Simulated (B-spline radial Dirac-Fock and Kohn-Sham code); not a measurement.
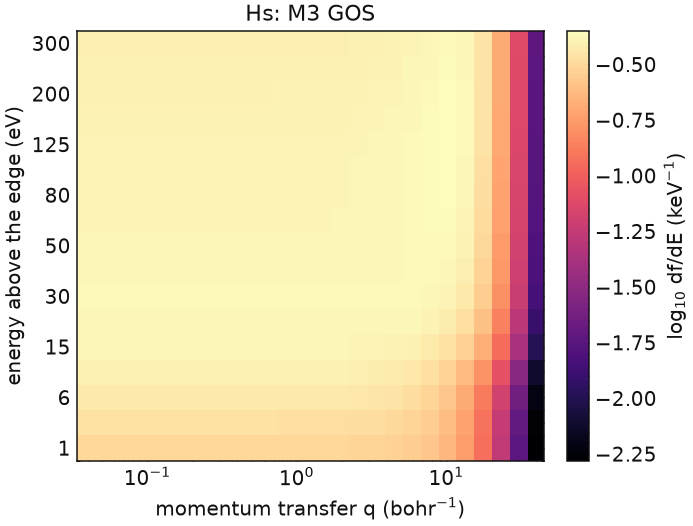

The generalised oscillator strength of one subshell against momentum transfer and energy above the edge (a Bethe surface; one row an energy, not to scale). It refers to neutral hassium, M3 (3p3/2) edge at 6679.2 eV (a computed orbital energy). Level of theory: first Born approximation, a Dirac–Hartree–Slater potential with a Latter tail, continuum alone (no white lines); calculated with a radial B-spline solver.

Is there a maximum at finite q at 50 eV above the edge?

Answer. No marked one: the strength stays within 10 % of its optical limit until it falls off.

What is the optical limit 50 eV above the edge?

Answer. 0.412 keV⁻¹.
